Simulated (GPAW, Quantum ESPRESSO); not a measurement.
# Sn K ELNES/XANES of SnSe (Fm-3m) from DFT, part 3 of 4

Do two independent programs agree on the Sn K edge of SnSe (Fm-3m)? The same cell and functional are run with XSpectra and with GPAW.

Quantum ESPRESSO 7.5 and GPAW 26.7.0; core-hole supercells, plane-wave PAW LDA.

So far. Step 7 (Spectrum with XCH, Sn atom 1 (Quantum ESPRESSO)): Main maxima below 30 eV (height): 2.9 eV (1.13) and 25.7 eV (1.18).  Step 8 (The field without a hole (GPAW)): The mesh shows a gap of 0.73 eV, so the hole is first treated in a charged cell, without the excited electron.

## 9. Spectrum without a core hole, Sn atom 1 (GPAW)

Level of this step: X-ray absorption from dipole matrix elements to empty bands, plane-wave PAW LDA (GPAW).

This cheap baseline ignores the attraction of the hole: it shows the absorber's empty states as they are in the ground state. The data set with a hole of occupation 0 only carries the core orbital.

Input file xas.py:

```python
import numpy as np
from ase import Atoms
from ase.parallel import parprint, paropen
from gpaw import GPAW, PW, FermiDirac, Mixer, MixerDif, setup_paths
from gpaw.test import gen
setup_paths.insert(0, '.')
gen('Sn', name='nch1s', xcname='LDA', corehole=(1, 0, 0), write_xml=True)
from gpaw.mpi import world
world.barrier()

atoms = Atoms('SnSe',
    cell=[[0, 3.01, 3.01],
     [3.01, 0, 3.01],
     [3.01, 3.01, 0]],
    scaled_positions=[[0, 0, 0],
     [0.5, 0.5, 0.5]],
    pbc=True)
atoms.calc = calc = GPAW(legacy_gpaw=True, mode=PW(500), xc='LDA', setups={0: 'nch1s'},
    kpts={'size': (7, 7, 7), 'gamma': True}, occupations=FermiDirac(0.02),
    charge=0, mixer=Mixer(0.1, 5, 50), maxiter=150,
    convergence={'density': 0.0001}, txt='scf.txt')
energy = atoms.get_potential_energy() + calc.get_reference_energy()
ef = calc.get_fermi_level()
out = dict(energy=energy, fermi=ef, forces=atoms.get_forces().tolist())
parprint(f'all-electron energy {energy:.4f} eV, Fermi level {ef:.4f} eV')
ev = np.array([[calc.get_eigenvalues(k, s) for k in range(len(calc.get_ibz_k_points()))] for s in range(calc.get_number_of_spins())])
out['homo'], out['lumo'], out['counts'] = ev[ev < ef].max(), ev[ev > ef].min(), sorted(set((ev < ef).sum((0, 2)).tolist()))
out['filled'] = (ev[:, 0] < ef).sum(1).tolist()

from ase.units import Ha
from gpaw.xas import dipole_matrix_elements
nb = int(calc.get_number_of_electrons() / 2) + 36
top = nb
nscf = calc.fixed_density(kpts={'size': (7, 7, 7), 'gamma': True},
    convergence={'eigenstates': 1.0}, txt='nscf.txt')
nscf.diagonalize_full_hamiltonian(nbands=nb)
cell = atoms.cell.array
ops = [cell.T @ U.T @ np.linalg.inv(cell.T) for U in nscf.wfs.kd.symmetry.op_scc]
filled = [10]  # bands filled in the ground state, by spin
E = np.arange(-25, 34, 0.1)
fwhm = np.interp(E, [4, 25], [8.49, 8.49])
Y, X, zero, highest = 0, 0, 1e9, 1e9
for spin in range(nscf.get_number_of_spins()):
    wfs = nscf.wfs
    A = dipole_matrix_elements(wfs.setups[0])
    eps = np.zeros((wfs.kd.nibzkpts, nb))
    d = np.zeros((3, A.shape[1], wfs.kd.nibzkpts, nb), complex)
    for kpt in wfs.kpt_u:
        if kpt.s == spin and 0 in kpt.P_ani:
            eps[kpt.k] = kpt.eps_n * Ha
            d[:, :, kpt.k] = (kpt.weight * wfs.nspins / 2) ** 0.5 * np.inner(A, kpt.P_ani[0])
    world.sum(eps)
    world.sum(d)
    T = np.einsum('amkn,bmkn->abkn', d, d.conj()).real
    T = sum(np.einsum('ai,ijkn,bj->abkn', R, T, R) for R in ops) / len(ops)
    empty = np.ones_like(eps, bool) & (np.arange(nb) >= filled[spin])
    zero, highest = min(zero, eps[empty].min()), min(highest, eps[:, top - 1].min())
    lines = [(eps, T, empty)] if spin == 0 else lines + [(eps, T, empty)]
for eps, T, empty in lines:
    f = np.einsum('aakn->akn', T).reshape(3, -1)
    x = eps.ravel() - zero
    w = np.interp(x, E, fwhm) / 2.35482
    g = np.exp(-0.5 * ((E[:, None] - x) / w) ** 2) / (w * (2 * np.pi) ** 0.5)
    Y = Y + (f * empty.ravel()) @ g.T
    X = X + (f * ~empty.ravel()) @ g.T
out.update(E=E.round(2).tolist(), xas=Y.tolist(), xes=X.tolist(), zero=zero, valid=highest - zero, nk=len(eps), nb=nb)
for i in range(0, len(E), 10):
    parprint(f'{E[i]:7.2f}', *(f'{v:10.3e}' for v in Y[:, i]))
import json
with paropen('out.json', 'w') as f:
    json.dump(out, f)
```

The run is started by

```console
$ OMP_NUM_THREADS=1 mpirun -n 4 gpaw python xas.py
```

Numbers of over 12 decimals in the logs are rounded to 6 here.

The log of the run:

```text
Input parameters:
  convergence: {density: 0.0001}
  kpts: {gamma: True,
         size: (7, 7, 7)}
  maxiter: 150
  mixer: {backend: pulay,
          beta: 0.1,
          method: separate,
          nmaxold: 5,
          weight: 50}
  mode: {ecut: 500.0,
         name: pw}
  occupations: {fixmagmom: False,
                name: fermi-dirac,
                width: 0.02}
  setups: {0: nch1s}

Initialize ...

[...]
*d    :     0.047837
--------------------------------

Diagonalizing with gridspacing h=0.050

state   all-electron     PAW
-------------------------------
5s:      -0.396843    -0.397377
5p:      -0.142200    -0.142842
4d:      -0.952163    -0.953074
*f:                    0.066259
-------------------------------
all-electron energy -233892.4519 eV, Fermi level 5.9557 eV
[...]
32.00  1.341e-08  1.341e-08  1.341e-08
  33.00  1.236e-08  1.236e-08  1.236e-08
[key lines of the parts left out:]
Converged after 12 iterations.
Dipole moment: (0.000000, 0.000000, 0.000000) |e|*Ang
Free energy:     -9.691436
Fermi level: 5.95574
```

The Sn K spectrum, Sn atom 1, no core hole (energy from the lowest empty level; intensity scaled to a mean of 1 over the first 20 eV):

| E (eV) | intensity |
| --- | --- |
| -2.0 | 0.64 |
| -0.5 | 0.94 |
| 1.0 | 1.21 |
| 2.5 | 1.36 |
| 4.0 | 1.36 |
| 5.5 | 1.25 |
| 7.0 | 1.09 |
| 8.5 | 0.95 |
| 10.0 | 0.86 |
| 11.5 | 0.82 |
| 13.0 | 0.82 |
| 14.5 | 0.82 |
| 16.0 | 0.82 |
| 17.5 | 0.82 |
| 19.0 | 0.83 |
| 20.5 | 0.85 |
| 22.0 | 0.89 |
| 23.5 | 0.93 |
| 25.0 | 0.96 |
| 26.5 | 0.95 |
| 28.0 | 0.91 |
| 29.5 | 0.85 |
| 31.0 | 0.78 |

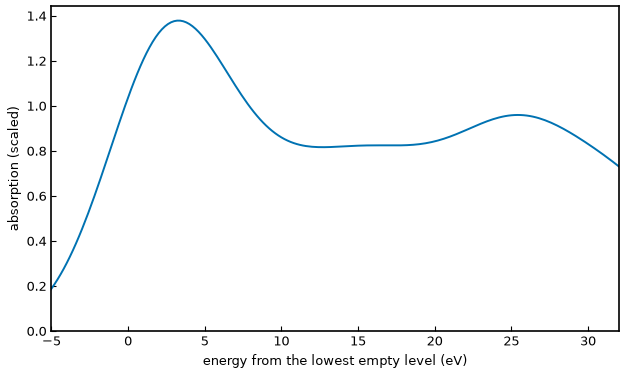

The Sn K edge, Sn atom 1, no core hole: main maxima at 3.2 and 25.4 eV.

Main maxima below 28 eV (height): 3.2 eV (1.38) and 25.4 eV (0.96). 

The same matrix elements for filled bands give the Sn K emission of Sn atom 1 (ground-state approximation; energy from the lowest empty level, largest value 1):

| E (eV) | emission |
| --- | --- |
| -24.0 | 0.00 |
| -22.5 | 0.00 |
| -21.0 | 0.00 |
| -19.5 | 0.01 |
| -18.0 | 0.01 |
| -16.5 | 0.02 |
| -15.0 | 0.04 |
| -13.5 | 0.06 |
| -12.0 | 0.11 |
| -10.5 | 0.21 |
| -9.0 | 0.37 |
| -7.5 | 0.59 |
| -6.0 | 0.82 |
| -4.5 | 0.97 |
| -3.0 | 0.99 |
| -1.5 | 0.87 |
| 0.0 | 0.66 |
| 1.5 | 0.42 |
| 3.0 | 0.24 |

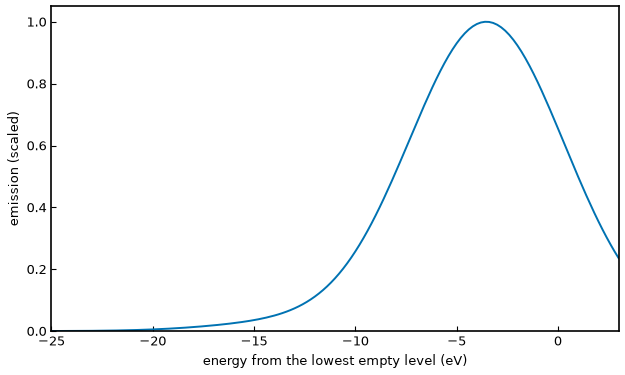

X-ray emission from the filled bands.

Emission maxima: -3.6 eV (1.00).

## 10. Supercell without a hole, the energy reference (GPAW)

Total energies of two programs can't be mixed, so the cell and mesh of GPAW's hole run get a reference energy of their own.

Input file scf.py:

```python
import numpy as np
from ase import Atoms
from ase.parallel import parprint, paropen
from gpaw import GPAW, PW, FermiDirac, Mixer, MixerDif, setup_paths
from gpaw.test import gen
setup_paths.insert(0, '.')
gen('Sn', name='nch1s', xcname='LDA', corehole=(1, 0, 0), write_xml=True)
from gpaw.mpi import world
world.barrier()

atoms = Atoms('Sn4Se4',
    cell=[[0, -6.02, 0],
     [-6.02, 0, 0],
     [0, 0, -6.02]],
    scaled_positions=[[0, 0, 0],
     [0.5, 0, 0.5],
     [0, 0.5, 0.5],
     [0.5, 0.5, 0],
     [0.5, 0.5, 0.5],
     [0, 0.5, 0],
     [0.5, 0, 0],
     [0, 0, 0.5]],
    pbc=True)
atoms.calc = calc = GPAW(legacy_gpaw=True, mode=PW(500), xc='LDA', setups={0: 'nch1s'},
    kpts={'size': (3, 3, 3), 'gamma': True}, occupations=FermiDirac(0.02),
    charge=0, mixer=Mixer(0.1, 5, 50), maxiter=150,
    convergence={'density': 0.0001}, txt='scf.txt')
energy = atoms.get_potential_energy() + calc.get_reference_energy()
ef = calc.get_fermi_level()
out = dict(energy=energy, fermi=ef, forces=atoms.get_forces().tolist())
parprint(f'all-electron energy {energy:.4f} eV, Fermi level {ef:.4f} eV')
ev = np.array([[calc.get_eigenvalues(k, s) for k in range(len(calc.get_ibz_k_points()))] for s in range(calc.get_number_of_spins())])
out['homo'], out['lumo'], out['counts'] = ev[ev < ef].max(), ev[ev > ef].min(), sorted(set((ev < ef).sum((0, 2)).tolist()))
out['filled'] = (ev[:, 0] < ef).sum(1).tolist()
import json
with paropen('out.json', 'w') as f:
    json.dump(out, f)
```

The run is started by

```console
$ OMP_NUM_THREADS=1 mpirun -n 4 gpaw python scf.py
```

The log of the run:

```text
Input parameters:
  convergence: {density: 0.0001}
  kpts: {gamma: True,
         size: (3, 3, 3)}
  maxiter: 150
  mixer: {backend: pulay,
          beta: 0.1,
          method: separate,
          nmaxold: 5,
          weight: 50}
  mode: {ecut: 500.0,
         name: pw}
  occupations: {fixmagmom: False,
                name: fermi-dirac,
                width: 0.02}
  setups: {0: nch1s}

Initialize ...

[...]
*s    :     0.603157
5p(2) :    -0.142200     1.024228
*p    :     0.857800
4d(10):    -0.952163     0.215312
*d    :     0.047837
--------------------------------

Diagonalizing with gridspacing h=0.050

state   all-electron     PAW
-------------------------------
5s:      -0.396843    -0.397377
5p:      -0.142200    -0.142842
4d:      -0.952163    -0.953074
*f:                    0.066259
-------------------------------
all-electron energy -935570.3290 eV, Fermi level 6.0116 eV
[key lines of the parts left out:]
Converged after 12 iterations.
Dipole moment: (0.000000, 0.000000, 0.000000) |e|*Ang
Free energy:    -39.287240
Fermi level: 6.01162
```

Reference energy: -935570.329 eV with the cores included.

## 11. Spectrum with FCH, Sn atom 1 (GPAW)

The holes are 6.0 Å apart. In GPAW the data set carries the hole's charge, so charge=0 means a charged cell and charge=-1 a neutral one. The excited electron is left out and a uniform background balances the charge. After the field has converged, empty bands are computed with the density fixed and the dipole matrix elements are summed.

xas.py: that of step 9 with these lines changed.

```diff
@@ -6,3 +6,3 @@
 setup_paths.insert(0, '.')
-gen('Sn', name='nch1s', xcname='LDA', corehole=(1, 0, 0), write_xml=True)
+gen('Sn', name='fch1s', xcname='LDA', corehole=(1, 0, 1), write_xml=True)
 from gpaw.mpi import world
@@ -10,11 +10,17 @@
 
-atoms = Atoms('SnSe',
-    cell=[[0, 3.01, 3.01],
-     [3.01, 0, 3.01],
-     [3.01, 3.01, 0]],
+atoms = Atoms('Sn4Se4',
+    cell=[[0, -6.02, 0],
+     [-6.02, 0, 0],
+     [0, 0, -6.02]],
     scaled_positions=[[0, 0, 0],
-     [0.5, 0.5, 0.5]],
+     [0.5, 0, 0.5],
+     [0, 0.5, 0.5],
+     [0.5, 0.5, 0],
+     [0.5, 0.5, 0.5],
+     [0, 0.5, 0],
+     [0.5, 0, 0],
+     [0, 0, 0.5]],
     pbc=True)
-atoms.calc = calc = GPAW(legacy_gpaw=True, mode=PW(500), xc='LDA', setups={0: 'nch1s'},
-    kpts={'size': (7, 7, 7), 'gamma': True}, occupations=FermiDirac(0.02),
+atoms.calc = calc = GPAW(legacy_gpaw=True, mode=PW(500), xc='LDA', setups={0: 'fch1s'},
+    kpts={'size': (3, 3, 3), 'gamma': True}, occupations=FermiDirac(0.02),
     charge=0, mixer=Mixer(0.1, 5, 50), maxiter=150,
@@ -31,11 +37,10 @@
 from gpaw.xas import dipole_matrix_elements
-nb = int(calc.get_number_of_electrons() / 2) + 36
-top = nb
-nscf = calc.fixed_density(kpts={'size': (7, 7, 7), 'gamma': True},
-    convergence={'eigenstates': 1.0}, txt='nscf.txt')
-nscf.diagonalize_full_hamiltonian(nbands=nb)
+nb = int(calc.get_number_of_electrons() / 2) + 132
+top, nb = nb, nb + 8 + nb // 12
+nscf = calc.fixed_density(kpts={'size': (4, 4, 4), 'gamma': True}, nbands=nb,
+    convergence={'bands': top, 'eigenstates': 1e-5}, maxiter=60, txt='nscf.txt')
 cell = atoms.cell.array
 ops = [cell.T @ U.T @ np.linalg.inv(cell.T) for U in nscf.wfs.kd.symmetry.op_scc]
-filled = [10]  # bands filled in the ground state, by spin
-E = np.arange(-25, 34, 0.1)
+filled = [40]  # bands filled in the ground state, by spin
+E = np.arange(-6, 34, 0.1)
 fwhm = np.interp(E, [4, 25], [8.49, 8.49])
```

The run is started by

```console
$ OMP_NUM_THREADS=1 mpirun -n 4 gpaw python xas.py
```

The log of the run:

```text
Input parameters:
  convergence: {density: 0.0001}
  kpts: {gamma: True,
         size: (3, 3, 3)}
  maxiter: 150
  mixer: {backend: pulay,
          beta: 0.1,
          method: separate,
          nmaxold: 5,
          weight: 50}
  mode: {ecut: 500.0,
         name: pw}
  occupations: {fixmagmom: False,
                name: fermi-dirac,
                width: 0.02}
  setups: {0: fch1s}

Initialize ...

[... PAW data sets ...]

Reference energy: -906266.524084  # eV

Spin-paired calculation

[... convergence settings ...]
Symmetries present (total): 48
  [... symmetry matrices ...]

27 k-points: 3 x 3 x 3 Monkhorst-Pack grid
4 k-points in the irreducible part of the Brillouin zone
       k-points in crystal coordinates                weights
   0:     0.00000000    0.00000000    0.00000000          1/27
   1:     0.33333333    0.00000000    0.00000000          6/27
   2:     0.33333333    0.33333333    0.00000000         12/27
   3:     0.33333333    0.33333333    0.33333333          8/27

Wave functions: Plane wave expansion
  Cutoff energy: 500.000 eV
  Number of coefficients (min, max): 5497, 5554
  Pulay-stress correction: 0.000000 eV/Ang^3 (de/decut=0.000000)
  Using FFTW library
  Wavefunction extrapolation:
    Improved wavefunction reuse through dual PAW basis

Occupation numbers: Fermi-Dirac:
  width: 0.0200  # eV

Eigensolver
   Davidson(niter=2)

Densities:
  Coarse grid: 32*32*32 grid
  Fine grid: 64*64*64 grid
  Total Charge: 1.000000

Density mixing:
  Method: separate
  Backend: pulay
  Linear mixing parameter: 0.1
  old densities: 5
  Width of damping distribution: 1.1
  Damping of long wavelength oscillations: 50

[... Hamiltonian set-up ...]
Number of atoms: 8
Number of atomic orbitals: 52
Number of bands in calculation: 52
Number of valence electrons: 80
Bands to converge: occupied

... initialized

Initializing position-dependent things.

Density initialized from atomic densities
Creating initial wave functions:
  52 bands from LCAO basis set

         Se     Sn
       Sn     Se

         Sn     Se
       Se     Sn

Atomic positions and initial magnetic moments

Positions:
   0 Sn     0.000000    0.000000    0.000000    ( 0.0000,  0.0000,  0.0000)
   1 Sn     0.000000   -3.010000   -3.010000    ( 0.0000,  0.0000,  0.0000)
   2 Sn    -3.010000    0.000000   -3.010000    ( 0.0000,  0.0000,  0.0000)
   3 Sn    -3.010000   -3.010000    0.000000    ( 0.0000,  0.0000,  0.0000)
   4 Se    -3.010000   -3.010000   -3.010000    ( 0.0000,  0.0000,  0.0000)
   5 Se    -3.010000    0.000000    0.000000    ( 0.0000,  0.0000,  0.0000)
   6 Se     0.000000   -3.010000    0.000000    ( 0.0000,  0.0000,  0.0000)
   7 Se     0.000000    0.000000   -3.010000    ( 0.0000,  0.0000,  0.0000)

Unit cell:
           periodic     x           y           z      points  spacing
  1. axis:    yes    0.000000   -6.020000    0.000000    32     0.1881
  2. axis:    yes   -6.020000    0.000000    0.000000    32     0.1881
  3. axis:    yes    0.000000    0.000000   -6.020000    32     0.1881

  Lengths:   6.020000   6.020000   6.020000
  Angles:   90.000000  90.000000  90.000000

Effective grid spacing dv^(1/3) = 0.1881

iter:   1   -53.984775
iter:   2   -53.430271   -1.53  -1.26
iter:   3   -53.228021   -2.57  -1.43
iter:   4   -52.982950   -2.35  -1.51
iter:   5   -52.957469   -3.15  -1.83
iter:   6   -52.952394c  -3.79  -2.29
iter:   7   -52.950608c  -4.49  -2.70
iter:   8   -52.950493c  -5.06  -3.17
iter:   9   -52.950370c  -5.37  -3.22
iter:  10   -52.950367c  -5.88  -3.59
iter:  11   -52.950366c  -6.58  -3.80
iter:  12   -52.950367c  -6.61  -3.91
iter:  13   -52.950365c  -7.54c -4.21c

Converged after 13 iterations.

Dipole moment: (0.000000, 0.000000, 0.000000) |e|*Ang

Energy contributions relative to reference atoms: (reference = -906266.524084)

Kinetic:         -8.335724
Potential:      -15.566765
External:        +0.000000
XC:             -29.126357
Entropy (-ST):   -0.000000
Local:           +0.078481
SIC:             +0.000000
--------------------------
Free energy:    -52.950365
Extrapolated:   -52.950365

Showing only first 2 kpts
 Kpt  Band  Eigenvalues  Occupancy
  0    38      3.62987    2.00000
  0    39      3.62987    2.00000
  0    40      8.83019    0.00000
  0    41      8.83019    0.00000

  1    38      4.05533    2.00000
  1    39      4.90004    2.00000
  1    40      6.34200    0.00000
[...]
Fermi level: 5.69732

Gap: 0.728 eV
Transition (v -> c):
  (s=0, k=2, n=39, [0.33, 0.33, 0.00]) -> (s=0, k=3, n=40, [0.33, 0.33, 0.33])
Direct/indirect transitions are different
Direct gap: 0.818 eV
Transition at: (s=0, k=2, n=39, [0.33, 0.33, 0.00])

Forces in eV/Ang:
  0 Sn   -0.00000   -0.00000   -0.00000
  1 Sn    0.00000   -0.00000    0.00000
  2 Sn   -0.00000    0.00000    0.00000
  3 Sn    0.00000   -0.00000    0.00000
  4 Se   -0.00000   -0.00000    0.00000
  5 Se    0.00000   -0.00000   -0.00000
  6 Se   -0.00000    0.00000   -0.00000
  7 Se   -0.00000   -0.00000    0.00000
Scalar-relativistic atomic LDA calculation for Sn (Tin, Z=50)
Core hole in 1s state (1s occupation: 1.0)
750 radial gridpoints.
|------------------------------------------------|
|------------------------------------------------|
[... the atom generator's iteration count ...]

Energy contributions:
-------------------------
Kinetic:    +5276.056261
XC:          -143.890541
Potential: -10225.661103
-------------------------
Total:      -5093.495383

state      eigenvalue         ekin         rmax
-----------------------------------------------
1s^1.0 : -1088.196241  1367.904766        0.019
2s^2.0 :  -167.334963   290.036643        0.105
2p^6.0 :  -152.111082   277.465433        0.083
3s^2.0 :   -33.069662    83.401320        0.303
3p^6.0 :   -27.833859    78.099019        0.294
3d^10.0:   -19.332510    71.560928        0.244
4s^2.0 :    -5.688765    22.953194        0.727
4p^6.0 :    -4.044466    19.741147        0.763
4d^10.0:    -1.556882    13.630167        0.846
5s^2.0 :    -0.761474     3.525616        1.879
5p^2.0 :    -0.450294     2.286700        2.241
-----------------------------------------------
(units: Bohr and Hartree)

Generating PAW setup
Kinetic energy of the core from tauc = 5260.686108730145
Cutoffs:
rc(s)=2.270
rc(p)=2.400
rc(d)=2.240
rc(vbar)=2.250
rc(comp)=2.260
rc(nct)=2.400

Kinetic energy of the core states: 5128.129960
Charge: 1.0
Core electrons: 35.0
Valence electrons: 14.0
Pseudo-core charge: 0.221958
Shape function alpha=1.958
Pseudo-electron charge 6.372038
state    eigenvalue         norm
--------------------------------
5s(2) :    -0.761474     1.228420
*s    :     0.238526
5p(2) :    -0.450294     1.048618
*p    :     0.549706
4d(10):    -1.556882     0.159600
*d    :    -0.556882
--------------------------------

Diagonalizing with gridspacing h=0.050

state   all-electron     PAW
-------------------------------
5s:      -0.761474    -0.762236
5p:      -0.450294    -0.451667
4d:      -1.556882    -1.557625
*f:                   -0.025424
-------------------------------
all-electron energy -906319.4744 eV, Fermi level 5.6973 eV
[...]
31.00  1.437e-08  1.437e-08  1.437e-08
  32.00  1.414e-08  1.414e-08  1.414e-08
  33.00  1.395e-08  1.395e-08  1.395e-08
```

The Sn K spectrum, Sn atom 1, full core hole (charged cell) (energy from the lowest empty level; intensity scaled to a mean of 1 over the first 20 eV):

| E (eV) | intensity |
| --- | --- |
| -2.0 | 0.75 |
| -0.5 | 1.08 |
| 1.0 | 1.32 |
| 2.5 | 1.42 |
| 4.0 | 1.34 |
| 5.5 | 1.16 |
| 7.0 | 0.98 |
| 8.5 | 0.86 |
| 10.0 | 0.81 |
| 11.5 | 0.81 |
| 13.0 | 0.83 |
| 14.5 | 0.85 |
| 16.0 | 0.86 |
| 17.5 | 0.87 |
| 19.0 | 0.88 |
| 20.5 | 0.92 |
| 22.0 | 0.96 |
| 23.5 | 1.01 |
| 25.0 | 1.02 |
| 26.5 | 1.00 |
| 28.0 | 0.95 |
| 29.5 | 0.90 |
| 31.0 | 0.87 |

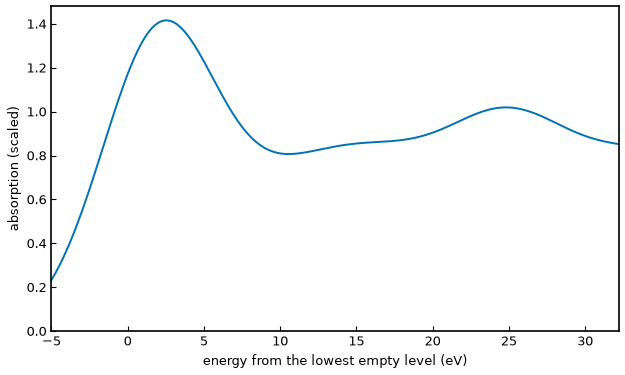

The Sn K edge, Sn atom 1, full core hole (charged cell): main maxima at 2.6 and 24.8 eV.

Main maxima below 28 eV (height): 2.6 eV (1.42) and 24.8 eV (1.02). 

## 12. Excitation energy, Sn atom 1 (GPAW)

With the excited electron kept in the cell the system stays neutral, and the energy difference is an excitation energy by itself. In a small cell that electron takes up a good share of the lowest empty band, or all of one, which shifts the value from the true onset.

Changed against the first core-hole run: core hole to XCH.

scf.py: that of step 10 with these lines changed.

```diff
@@ -6,3 +6,3 @@
 setup_paths.insert(0, '.')
-gen('Sn', name='nch1s', xcname='LDA', corehole=(1, 0, 0), write_xml=True)
+gen('Sn', name='fch1s', xcname='LDA', corehole=(1, 0, 1), write_xml=True)
 from gpaw.mpi import world
@@ -23,5 +23,5 @@
     pbc=True)
-atoms.calc = calc = GPAW(legacy_gpaw=True, mode=PW(500), xc='LDA', setups={0: 'nch1s'},
-    kpts={'size': (3, 3, 3), 'gamma': True}, occupations=FermiDirac(0.02),
-    charge=0, mixer=Mixer(0.1, 5, 50), maxiter=150,
+atoms.calc = calc = GPAW(legacy_gpaw=True, mode=PW(500), xc='LDA', setups={0: 'fch1s'},
+    kpts={'size': (3, 3, 3), 'gamma': True}, occupations=FermiDirac(0.04),
+    charge=-1, mixer=Mixer(0.1, 5, 50), maxiter=150,
     convergence={'density': 0.0001}, txt='scf.txt')
```

The run is started by

```console
$ OMP_NUM_THREADS=1 mpirun -n 4 gpaw python scf.py
```

The log of the run:

```text
Input parameters:
  charge: -1
  convergence: {density: 0.0001}
  kpts: {gamma: True,
         size: (3, 3, 3)}
  maxiter: 150
  mixer: {backend: pulay,
          beta: 0.1,
          method: separate,
          nmaxold: 5,
          weight: 50}
  mode: {ecut: 500.0,
         name: pw}
  occupations: {fixmagmom: False,
                name: fermi-dirac,
                width: 0.04}
  setups: {0: fch1s}

Initialize ...

[...]
*s    :     0.238526
5p(2) :    -0.450294     1.048618
*p    :     0.549706
4d(10):    -1.556882     0.159600
*d    :    -0.556882
--------------------------------

Diagonalizing with gridspacing h=0.050

state   all-electron     PAW
-------------------------------
5s:      -0.761474    -0.762236
5p:      -0.450294    -0.451667
4d:      -1.556882    -1.557625
*f:                   -0.025424
-------------------------------
all-electron energy -906313.2134 eV, Fermi level 6.4352 eV
[key lines of the parts left out:]
Converged after 14 iterations.
Dipole moment: (0.000000, 0.000000, 0.000000) |e|*Ang
Free energy:    -46.721720
Fermi level: 6.43516
```

Hardware: 4 MPI ranks.

[end of part 3 of 4]

[Banner, clock and machine lines of the logs are left out without a mark of their own.]

[Logs are printed without paths, hosts, clocks, repeated set-up lines and the standing remarks that a program may print on its own settings, such as how far it seeks lower states.]

[Hosts, paths, dates, database ids (printed as entryN), source tags and the programs' standing remarks are cut or masked in the printed files.]

[Lists of maxima count a maximum above −3 eV only where it reaches 4 % of the highest in the window and stands out from its surroundings by 2 % of it (1.5 % where it reaches 55 %); shoulders and weaker maxima are passed over, and of the rest the first, up to two pre-edge ones and the few strongest are named.]
